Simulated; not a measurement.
**Si$_{3}$H$_{7}$F: molecular dynamics (part 1 of 5)**

The run: molecular dynamics of Si$_{3}$H$_{7}$F. Method and program: RKS PBE0-D4/cc-pVDZ.

It belongs to a series of runs on one base structure; here: dynamics from the highest image of the converged band.

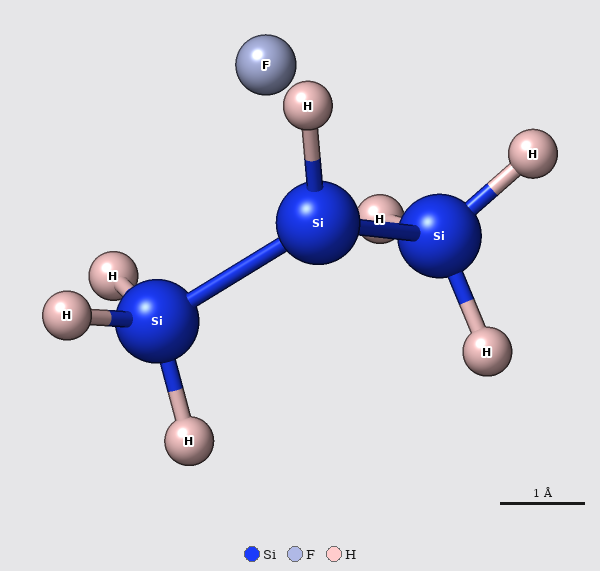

Figure 1. The structure as given in the input (ball-and-stick view, seen at a tilt). Bond lengths as drawn: H–Si 1.50 to 1.66 Å and Si–Si 2.36 Å.

## Input file
```yaml
crystal:
  periodic: [false, false, false]
  atoms:
    - { symbol: Si, position_ang: [0.415453, 0.049953, -0.467425] }
    - { symbol: F, position_ang: [0.712943, -0.129373, 1.499217] }
    - { symbol: H, position_ang: [1.585955, -0.001375, 0.708799] }
    - { symbol: Si, position_ang: [-1.082775, 1.869179, -0.617953] }
    - { symbol: H, position_ang: [-2.403598, 1.574556, 0.0313] }
    - { symbol: H, position_ang: [-0.49617, 3.104662, -0.004692] }
    - { symbol: H, position_ang: [-1.311877, 2.119709, -2.081541] }
    - { symbol: Si, position_ang: [-0.912638, -1.845952, -0.935719] }
    - { symbol: H, position_ang: [-2.098687, -1.893712, -0.017017] }
    - { symbol: H, position_ang: [-1.400203, -1.728577, -2.351563] }
    - { symbol: H, position_ang: [-0.133102, -3.118972, -0.799905] }
basis:
  gaussian: { orbitals: cc-pVDZ }
hamiltonian:
  xc: pbe0
  dispersion: d4
md:
  timestep: 0.5
  n_steps: 200
  ensemble: nve
  temperature: 300.0
  initial_velocities: maxwell_boltzmann
  seed: 10295
```

Run on 2 threads of Arm Neoverse V2, 24 GiB of memory available, shared host.

Launch command:
```bash
dft run input.yaml --threads 2 --pin off --max-ram 3072MiB --backend cpu --events-out ev --progress --plain --runs-dir out
```

## The program's output
```
Engine: dft, aarch64-unknown-linux-gnu
Functional definition: PBE0
  parameter a = 0.25
  parameter kappa = 0.804
  parameter beta = 0.06672455060314922
  exchange = (1 - a)*pbe_x(kappa = kappa, mu = beta*pi^2/3) + a*exact_x
  correlation = pbe_c(beta = beta)
1134 factors; integrals over basis functions are off by at most 4.1e-4 eV
mean field evaluation 1: about -26447.4798 eV, gradient 2.6e1 eV
mean field evaluation 2: about -26443.8936 eV, gradient 5.3e1 eV
mean field evaluation 4: about -26448.7635 eV, gradient 1.9e0 eV
mean field evaluation 8: about -26448.7950 eV, gradient 4.8e-2 eV
mean field evaluation 16: about -26448.7951 eV, gradient 6.1e-5 eV
mean field -26448.79505110 eV, -971.9752904906 hartree, gradient 6.1e-5 eV, S^2 0.000000; 0 other end points of the search recorded, 0 dependent functions left out
the calculation of the forces begins
reference -26448.79508424 eV, -971.9752917086 hartree; 29, 29 occupied and 74, 74 virtual orbitals, 1134 factors
md step     0: t =     0.00 fs  T =   300.0 K  F+E_penalty+E_count = -26449.01296481 eV  E_kin = 0.349002 eV  conserved = -26448.66396281 eV  (25 SCF iters)
these checks for a lower state are left out or cut short: starts, cluster_reference, orbital_swaps, neighbouring_geometries, increment
1134 factors; integrals over basis functions are off by at most 4.1e-4 eV
mean field -26448.79096706 eV, -971.9751404052 hartree, gradient 1.5e-5 eV, S^2 0.000000; 0 other end points of the search recorded, 0 dependent functions left out
the calculation of the forces begins
reference -26448.79100026 eV, -971.9751416250 hartree; 29, 29 occupied and 74, 74 virtual orbitals, 1134 factors
md step     1: t =     0.50 fs  T =   297.4 K  F+E_penalty+E_count = -26449.00989751 eV  E_kin = 0.345953 eV  conserved = -26448.66394429 eV  (30 SCF iters)
[... from here on the SCF iterations and repeated set-up lines of each step are left out, up to the last step ...]
md step     2: t =     1.00 fs  T =   289.9 K  F+E_penalty+E_count = -26449.00113504 eV  E_kin = 0.337248 eV  conserved = -26448.66388661 eV  (30 SCF iters)
md step     3: t =     1.50 fs  T =   278.4 K  F+E_penalty+E_count = -26448.98761819 eV  E_kin = 0.323822 eV  conserved = -26448.66379634 eV  (30 SCF iters)
md step     4: t =     2.00 fs  T =   264.0 K  F+E_penalty+E_count = -26448.97080875 eV  E_kin = 0.307125 eV  conserved = -26448.66368407 eV  (30 SCF iters)
md step     5: t =     2.50 fs  T =   248.4 K  F+E_penalty+E_count = -26448.95251271 eV  E_kin = 0.288949 eV  conserved = -26448.66356387 eV  (30 SCF iters)
md step     6: t =     3.00 fs  T =   233.1 K  F+E_penalty+E_count = -26448.93465434 eV  E_kin = 0.271203 eV  conserved = -26448.66345162 eV  (30 SCF iters)
md step     7: t =     3.50 fs  T =   219.8 K  F+E_penalty+E_count = -26448.91903585 eV  E_kin = 0.255676 eV  conserved = -26448.66335970 eV  (30 SCF iters)
md step     8: t =     4.00 fs  T =   209.6 K  F+E_penalty+E_count = -26448.90713429 eV  E_kin = 0.243837 eV  conserved = -26448.66329722 eV  (30 SCF iters)
md step     9: t =     4.50 fs  T =   203.5 K  F+E_penalty+E_count = -26448.89995974 eV  E_kin = 0.236692 eV  conserved = -26448.66326798 eV  (30 SCF iters)
md step    10: t =     5.00 fs  T =   201.8 K  F+E_penalty+E_count = -26448.89799026 eV  E_kin = 0.234718 eV  conserved = -26448.66327222 eV  (30 SCF iters)
md step    11: t =     5.50 fs  T =   204.5 K  F+E_penalty+E_count = -26448.90116884 eV  E_kin = 0.237859 eV  conserved = -26448.66330970 eV  (30 SCF iters)
md step    12: t =     6.00 fs  T =   211.1 K  F+E_penalty+E_count = -26448.90892624 eV  E_kin = 0.245546 eV  conserved = -26448.66338004 eV  (29 SCF iters)
md step    13: t =     6.50 fs  T =   220.7 K  F+E_penalty+E_count = -26448.92019628 eV  E_kin = 0.256708 eV  conserved = -26448.66348822 eV  (29 SCF iters)
md step    14: t =     7.00 fs  T =   231.9 K  F+E_penalty+E_count = -26448.93337577 eV  E_kin = 0.269732 eV  conserved = -26448.66364416 eV  (29 SCF iters)
md step    15: t =     7.50 fs  T =   242.7 K  F+E_penalty+E_count = -26448.94622319 eV  E_kin = 0.282363 eV  conserved = -26448.66386040 eV  (29 SCF iters)
md step    16: t =     8.00 fs  T =   250.7 K  F+E_penalty+E_count = -26448.95575037 eV  E_kin = 0.291611 eV  conserved = -26448.66413925 eV  (27 SCF iters)
md step    17: t =     8.50 fs  T =   252.6 K  F+E_penalty+E_count = -26448.95830802 eV  E_kin = 0.293864 eV  conserved = -26448.66444372 eV  (29 SCF iters)
md step    18: t =     9.00 fs  T =   245.5 K  F+E_penalty+E_count = -26448.95027774 eV  E_kin = 0.285619 eV  conserved = -26448.66465902 eV  (29 SCF iters)
md step    19: t =     9.50 fs  T =   228.0 K  F+E_penalty+E_count = -26448.92987430 eV  E_kin = 0.265292 eV  conserved = -26448.66458230 eV  (29 SCF iters)
md step    20: t =    10.00 fs  T =   202.9 K  F+E_penalty+E_count = -26448.90003790 eV  E_kin = 0.236011 eV  conserved = -26448.66402735 eV  (29 SCF iters)
md step    21: t =    10.50 fs  T =   178.5 K  F+E_penalty+E_count = -26448.87071090 eV  E_kin = 0.207628 eV  conserved = -26448.66308275 eV  (29 SCF iters)
md step    22: t =    11.00 fs  T =   167.3 K  F+E_penalty+E_count = -26448.85688929 eV  E_kin = 0.194599 eV  conserved = -26448.66229043 eV  (26 SCF iters)
md step    23: t =    11.50 fs  T =   178.9 K  F+E_penalty+E_count = -26448.87045588 eV  E_kin = 0.208139 eV  conserved = -26448.66231719 eV  (27 SCF iters)
md step    24: t =    12.00 fs  T =   212.8 K  F+E_penalty+E_count = -26448.91081605 eV  E_kin = 0.247554 eV  conserved = -26448.66326239 eV  (26 SCF iters)
md step    25: t =    12.50 fs  T =   257.2 K  F+E_penalty+E_count = -26448.96371990 eV  E_kin = 0.299218 eV  conserved = -26448.66450213 eV  (26 SCF iters)
md step    26: t =    13.00 fs  T =   296.5 K  F+E_penalty+E_count = -26449.01023170 eV  E_kin = 0.344913 eV  conserved = -26448.66531860 eV  (26 SCF iters)
md step    27: t =    13.50 fs  T =   319.6 K  F+E_penalty+E_count = -26449.03731079 eV  E_kin = 0.371857 eV  conserved = -26448.66545366 eV  (26 SCF iters)
md step    28: t =    14.00 fs  T =   324.1 K  F+E_penalty+E_count = -26449.04209270 eV  E_kin = 0.377020 eV  conserved = -26448.66507238 eV  (26 SCF iters)
md step    29: t =    14.50 fs  T =   314.1 K  F+E_penalty+E_count = -26449.02987087 eV  E_kin = 0.365409 eV  conserved = -26448.66446195 eV  (26 SCF iters)
md step    30: t =    15.00 fs  T =   297.5 K  F+E_penalty+E_count = -26449.00989069 eV  E_kin = 0.346050 eV  conserved = -26448.66384039 eV  (26 SCF iters)
md step    31: t =    15.50 fs  T =   282.4 K  F+E_penalty+E_count = -26448.99190499 eV  E_kin = 0.328581 eV  conserved = -26448.66332445 eV  (26 SCF iters)
md step    32: t =    16.00 fs  T =   276.1 K  F+E_penalty+E_count = -26448.98416734 eV  E_kin = 0.321195 eV  conserved = -26448.66297209 eV  (26 SCF iters)
md step    33: t =    16.50 fs  T =   283.3 K  F+E_penalty+E_count = -26448.99234992 eV  E_kin = 0.329519 eV  conserved = -26448.66283087 eV  (26 SCF iters, 3 dispersion substeps)
md step    34: t =    17.00 fs  T =   305.8 K  F+E_penalty+E_count = -26449.01869192 eV  E_kin = 0.355722 eV  conserved = -26448.66296989 eV  (27 SCF iters, 3 dispersion substeps)
md step    35: t =    17.50 fs  T =   341.7 K  F+E_penalty+E_count = -26449.06095034 eV  E_kin = 0.397477 eV  conserved = -26448.66347343 eV  (26 SCF iters, 3 dispersion substeps)
md step    36: t =    18.00 fs  T =   384.2 K  F+E_penalty+E_count = -26449.11127921 eV  E_kin = 0.446899 eV  conserved = -26448.66438012 eV  (26 SCF iters, 3 dispersion substeps)
md step    37: t =    18.50 fs  T =   421.6 K  F+E_penalty+E_count = -26449.15602522 eV  E_kin = 0.490483 eV  conserved = -26448.66554212 eV  (25 SCF iters, 3 dispersion substeps)
md step    38: t =    19.00 fs  T =   440.2 K  F+E_penalty+E_count = -26449.17853584 eV  E_kin = 0.512090 eV  conserved = -26448.66644536 eV  (29 SCF iters, 3 dispersion substeps)
md step    39: t =    19.50 fs  T =   430.7 K  F+E_penalty+E_count = -26449.16733482 eV  E_kin = 0.501101 eV  conserved = -26448.66623424 eV  (29 SCF iters, 3 dispersion substeps)
md step    40: t =    20.00 fs  T =   398.8 K  F+E_penalty+E_count = -26449.12838975 eV  E_kin = 0.463972 eV  conserved = -26448.66441751 eV  (29 SCF iters, 3 dispersion substeps)
md step    41: t =    20.50 fs  T =   368.3 K  F+E_penalty+E_count = -26449.09051346 eV  E_kin = 0.428444 eV  conserved = -26448.66206991 eV  (29 SCF iters, 3 dispersion substeps)
md step    42: t =    21.00 fs  T =   366.9 K  F+E_penalty+E_count = -26449.08829972 eV  E_kin = 0.426809 eV  conserved = -26448.66149094 eV  (29 SCF iters, 3 dispersion substeps)
md step    43: t =    21.50 fs  T =   401.0 K  F+E_penalty+E_count = -26449.12992594 eV  E_kin = 0.466516 eV  conserved = -26448.66341043 eV  (29 SCF iters, 3 dispersion substeps)
md step    44: t =    22.00 fs  T =   448.3 K  F+E_penalty+E_count = -26449.18739824 eV  E_kin = 0.521493 eV  conserved = -26448.66590489 eV  (26 SCF iters, 3 dispersion substeps)
md step    45: t =    22.50 fs  T =   478.0 K  F+E_penalty+E_count = -26449.22304618 eV  E_kin = 0.556045 eV  conserved = -26448.66700157 eV  (26 SCF iters, 3 dispersion substeps)
md step    46: t =    23.00 fs  T =   474.4 K  F+E_penalty+E_count = -26449.21838977 eV  E_kin = 0.551894 eV  conserved = -26448.66649625 eV  (28 SCF iters, 3 dispersion substeps)
md step    47: t =    23.50 fs  T =   441.7 K  F+E_penalty+E_count = -26449.17909077 eV  E_kin = 0.513881 eV  conserved = -26448.66521022 eV  (29 SCF iters, 3 dispersion substeps)
md step    48: t =    24.00 fs  T =   395.4 K  F+E_penalty+E_count = -26449.12387169 eV  E_kin = 0.459974 eV  conserved = -26448.66389801 eV  (28 SCF iters, 3 dispersion substeps)
md step    49: t =    24.50 fs  T =   352.4 K  F+E_penalty+E_count = -26449.07294225 eV  E_kin = 0.410008 eV  conserved = -26448.66293394 eV  (28 SCF iters, 3 dispersion substeps)
md step    50: t =    25.00 fs  T =   325.9 K  F+E_penalty+E_count = -26449.04160923 eV  E_kin = 0.379173 eV  conserved = -26448.66243662 eV  (28 SCF iters, 3 dispersion substeps)
md step    51: t =    25.50 fs  T =   322.7 K  F+E_penalty+E_count = -26449.03787908 eV  E_kin = 0.375444 eV  conserved = -26448.66243525 eV  (28 SCF iters, 3 dispersion substeps)
md step    52: t =    26.00 fs  T =   342.8 K  F+E_penalty+E_count = -26449.06173244 eV  E_kin = 0.398782 eV  conserved = -26448.66295073 eV  (28 SCF iters, 3 dispersion substeps)
md step    53: t =    26.50 fs  T =   379.0 K  F+E_penalty+E_count = -26449.10484810 eV  E_kin = 0.440867 eV  conserved = -26448.66398141 eV  (29 SCF iters, 3 dispersion substeps)
md step    54: t =    27.00 fs  T =   417.4 K  F+E_penalty+E_count = -26449.15101552 eV  E_kin = 0.485630 eV  conserved = -26448.66538573 eV  (29 SCF iters, 3 dispersion substeps)
md step    55: t =    27.50 fs  T =   440.4 K  F+E_penalty+E_count = -26449.17902941 eV  E_kin = 0.512356 eV  conserved = -26448.66667334 eV  (25 SCF iters, 3 dispersion substeps)
md step    56: t =    28.00 fs  T =   433.3 K  F+E_penalty+E_count = -26449.17093943 eV  E_kin = 0.504039 eV  conserved = -26448.66690081 eV  (29 SCF iters, 3 dispersion substeps)
md step    57: t =    28.50 fs  T =   396.2 K  F+E_penalty+E_count = -26449.12620729 eV  E_kin = 0.460973 eV  conserved = -26448.66523399 eV  (29 SCF iters, 3 dispersion substeps)
md step    58: t =    29.00 fs  T =   352.3 K  F+E_penalty+E_count = -26449.07225641 eV  E_kin = 0.409855 eV  conserved = -26448.66240167 eV  (29 SCF iters, 3 dispersion substeps)
md step    59: t =    29.50 fs  T =   335.7 K  F+E_penalty+E_count = -26449.05152395 eV  E_kin = 0.390483 eV  conserved = -26448.66104084 eV  (29 SCF iters, 3 dispersion substeps)
md step    60: t =    30.00 fs  T =   361.9 K  F+E_penalty+E_count = -26449.08370240 eV  E_kin = 0.421000 eV  conserved = -26448.66270247 eV  (29 SCF iters, 3 dispersion substeps)
md step    61: t =    30.50 fs  T =   411.8 K  F+E_penalty+E_count = -26449.14459446 eV  E_kin = 0.479025 eV  conserved = -26448.66556900 eV  (29 SCF iters, 3 dispersion substeps)
md step    62: t =    31.00 fs  T =   450.3 K  F+E_penalty+E_count = -26449.19092776 eV  E_kin = 0.523844 eV  conserved = -26448.66708355 eV  (29 SCF iters, 3 dispersion substeps)
md step    63: t =    31.50 fs  T =   456.1 K  F+E_penalty+E_count = -26449.19728524 eV  E_kin = 0.530580 eV  conserved = -26448.66670532 eV  (29 SCF iters, 3 dispersion substeps)
md step    64: t =    32.00 fs  T =   430.8 K  F+E_penalty+E_count = -26449.16646223 eV  E_kin = 0.501131 eV  conserved = -26448.66533087 eV  (28 SCF iters, 3 dispersion substeps)
md step    65: t =    32.50 fs  T =   390.2 K  F+E_penalty+E_count = -26449.11783518 eV  E_kin = 0.453955 eV  conserved = -26448.66388055 eV  (28 SCF iters, 3 dispersion substeps)
md step    66: t =    33.00 fs  T =   352.9 K  F+E_penalty+E_count = -26449.07340097 eV  E_kin = 0.410581 eV  conserved = -26448.66281988 eV  (28 SCF iters, 3 dispersion substeps)
md step    67: t =    33.50 fs  T =   333.1 K  F+E_penalty+E_count = -26449.04984419 eV  E_kin = 0.387551 eV  conserved = -26448.66229321 eV  (28 SCF iters, 3 dispersion substeps)
md step    68: t =    34.00 fs  T =   338.1 K  F+E_penalty+E_count = -26449.05560287 eV  E_kin = 0.393275 eV  conserved = -26448.66232766 eV  (24 SCF iters, 3 dispersion substeps)
md step    69: t =    34.50 fs  T =   367.2 K  F+E_penalty+E_count = -26449.09010092 eV  E_kin = 0.427165 eV  conserved = -26448.66293620 eV  (28 SCF iters, 3 dispersion substeps)
md step    70: t =    35.00 fs  T =   412.2 K  F+E_penalty+E_count = -26449.14359675 eV  E_kin = 0.479492 eV  conserved = -26448.66410466 eV  (29 SCF iters, 3 dispersion substeps)
md step    71: t =    35.50 fs  T =   457.5 K  F+E_penalty+E_count = -26449.19786814 eV  E_kin = 0.532212 eV  conserved = -26448.66565622 eV  (28 SCF iters, 3 dispersion substeps)
md step    72: t =    36.00 fs  T =   483.7 K  F+E_penalty+E_count = -26449.22977727 eV  E_kin = 0.562760 eV  conserved = -26448.66701721 eV  (28 SCF iters, 3 dispersion substeps)
md step    73: t =    36.50 fs  T =   476.0 K  F+E_penalty+E_count = -26449.22088645 eV  E_kin = 0.553756 eV  conserved = -26448.66713009 eV  (25 SCF iters, 3 dispersion substeps)
md step    74: t =    37.00 fs  T =   436.7 K  F+E_penalty+E_count = -26449.17319170 eV  E_kin = 0.508021 eV  conserved = -26448.66517069 eV  (28 SCF iters, 3 dispersion substeps)
md step    75: t =    37.50 fs  T =   392.7 K  F+E_penalty+E_count = -26449.11907143 eV  E_kin = 0.456887 eV  conserved = -26448.66218451 eV  (28 SCF iters, 3 dispersion substeps)
md step    76: t =    38.00 fs  T =   380.3 K  F+E_penalty+E_count = -26449.10348337 eV  E_kin = 0.442366 eV  conserved = -26448.66111701 eV  (28 SCF iters, 3 dispersion substeps)
md step    77: t =    38.50 fs  T =   411.5 K  F+E_penalty+E_count = -26449.14197852 eV  E_kin = 0.478761 eV  conserved = -26448.66321790 eV  (28 SCF iters, 3 dispersion substeps)
md step    78: t =    39.00 fs  T =   462.0 K  F+E_penalty+E_count = -26449.20365493 eV  E_kin = 0.537502 eV  conserved = -26448.66615282 eV  (29 SCF iters, 3 dispersion substeps)
md step    79: t =    39.50 fs  T =   495.0 K  F+E_penalty+E_count = -26449.24327123 eV  E_kin = 0.575886 eV  conserved = -26448.66738485 eV  (28 SCF iters, 3 dispersion substeps)
md step    80: t =    40.00 fs  T =   491.7 K  F+E_penalty+E_count = -26449.23866543 eV  E_kin = 0.571971 eV  conserved = -26448.66669493 eV  (28 SCF iters, 3 dispersion substeps)
md step    81: t =    40.50 fs  T =   457.1 K  F+E_penalty+E_count = -26449.19688788 eV  E_kin = 0.531738 eV  conserved = -26448.66514946 eV  (28 SCF iters, 3 dispersion substeps)
md step    82: t =    41.00 fs  T =   409.3 K  F+E_penalty+E_count = -26449.13984377 eV  E_kin = 0.476180 eV  conserved = -26448.66366373 eV  (29 SCF iters, 3 dispersion substeps)
md step    83: t =    41.50 fs  T =   367.4 K  F+E_penalty+E_count = -26449.09009137 eV  E_kin = 0.427439 eV  conserved = -26448.66265211 eV  (29 SCF iters, 3 dispersion substeps)
md step    84: t =    42.00 fs  T =   345.0 K  F+E_penalty+E_count = -26449.06354286 eV  E_kin = 0.401319 eV  conserved = -26448.66222396 eV  (23 SCF iters, 3 dispersion substeps)
md step    85: t =    42.50 fs  T =   347.8 K  F+E_penalty+E_count = -26449.06704765 eV  E_kin = 0.404655 eV  conserved = -26448.66239299 eV  (23 SCF iters, 3 dispersion substeps)
md step    86: t =    43.00 fs  T =   373.7 K  F+E_penalty+E_count = -26449.09788027 eV  E_kin = 0.434716 eV  conserved = -26448.66316403 eV  (28 SCF iters, 3 dispersion substeps)
md step    87: t =    43.50 fs  T =   412.0 K  F+E_penalty+E_count = -26449.14381036 eV  E_kin = 0.479319 eV  conserved = -26448.66449150 eV  (29 SCF iters, 3 dispersion substeps)
md step    88: t =    44.00 fs  T =   445.5 K  F+E_penalty+E_count = -26449.18440416 eV  E_kin = 0.518298 eV  conserved = -26448.66610578 eV  (28 SCF iters, 3 dispersion substeps)
md step    89: t =    44.50 fs  T =   454.6 K  F+E_penalty+E_count = -26449.19612880 eV  E_kin = 0.528864 eV  conserved = -26448.66726508 eV  (29 SCF iters, 3 dispersion substeps)
md step    90: t =    45.00 fs  T =   427.7 K  F+E_penalty+E_count = -26449.16438785 eV  E_kin = 0.497576 eV  conserved = -26448.66681231 eV  (28 SCF iters, 3 dispersion substeps)
md step    91: t =    45.50 fs  T =   374.7 K  F+E_penalty+E_count = -26449.10011153 eV  E_kin = 0.435850 eV  conserved = -26448.66426146 eV  (28 SCF iters, 3 dispersion substeps)
md step    92: t =    46.00 fs  T =   328.9 K  F+E_penalty+E_count = -26449.04407802 eV  E_kin = 0.382650 eV  conserved = -26448.66142754 eV  (25 SCF iters, 3 dispersion substeps)
md step    93: t =    46.50 fs  T =   324.2 K  F+E_penalty+E_count = -26449.03851467 eV  E_kin = 0.377191 eV  conserved = -26448.66132347 eV  (23 SCF iters, 3 dispersion substeps)
md step    94: t =    47.00 fs  T =   361.8 K  F+E_penalty+E_count = -26449.08494651 eV  E_kin = 0.420877 eV  conserved = -26448.66406985 eV  (28 SCF iters, 3 dispersion substeps)
md step    95: t =    47.50 fs  T =   409.0 K  F+E_penalty+E_count = -26449.14256314 eV  E_kin = 0.475856 eV  conserved = -26448.66670724 eV  (28 SCF iters, 3 dispersion substeps)
md step    96: t =    48.00 fs  T =   431.7 K  F+E_penalty+E_count = -26449.16949774 eV  E_kin = 0.502225 eV  conserved = -26448.66727228 eV  (28 SCF iters, 3 dispersion substeps)
md step    97: t =    48.50 fs  T =   418.6 K  F+E_penalty+E_count = -26449.15317705 eV  E_kin = 0.487022 eV  conserved = -26448.66615504 eV  (28 SCF iters, 3 dispersion substeps)
md step    98: t =    49.00 fs  T =   380.8 K  F+E_penalty+E_count = -26449.10748703 eV  E_kin = 0.442967 eV  conserved = -26448.66451998 eV  (29 SCF iters, 3 dispersion substeps)
md step    99: t =    49.50 fs  T =   337.9 K  F+E_penalty+E_count = -26449.05621035 eV  E_kin = 0.393064 eV  conserved = -26448.66314624 eV  (29 SCF iters, 3 dispersion substeps)
md step   100: t =    50.00 fs  T =   307.9 K  F+E_penalty+E_count = -26449.02046700 eV  E_kin = 0.358137 eV  conserved = -26448.66233011 eV  (28 SCF iters, 3 dispersion substeps)
md step   101: t =    50.50 fs  T =   301.8 K  F+E_penalty+E_count = -26449.01318737 eV  E_kin = 0.351058 eV  conserved = -26448.66212982 eV  (24 SCF iters, 3 dispersion substeps)
md step   102: t =    51.00 fs  T =   322.4 K  F+E_penalty+E_count = -26449.03759015 eV  E_kin = 0.375044 eV  conserved = -26448.66254612 eV  (25 SCF iters, 3 dispersion substeps)
md step   103: t =    51.50 fs  T =   364.0 K  F+E_penalty+E_count = -26449.08700745 eV  E_kin = 0.423438 eV  conserved = -26448.66356978 eV  (30 SCF iters, 3 dispersion substeps)
md step   104: t =    52.00 fs  T =   412.8 K  F+E_penalty+E_count = -26449.14533155 eV  E_kin = 0.480237 eV  conserved = -26448.66509410 eV  (30 SCF iters, 3 dispersion substeps)
```

The PBE0-D4/cc-pVDZ dynamics run behind this (11 atoms in its input) took 7.7 min on 2 threads of Arm Neoverse V2. The machine was shared, and the program was a development build.
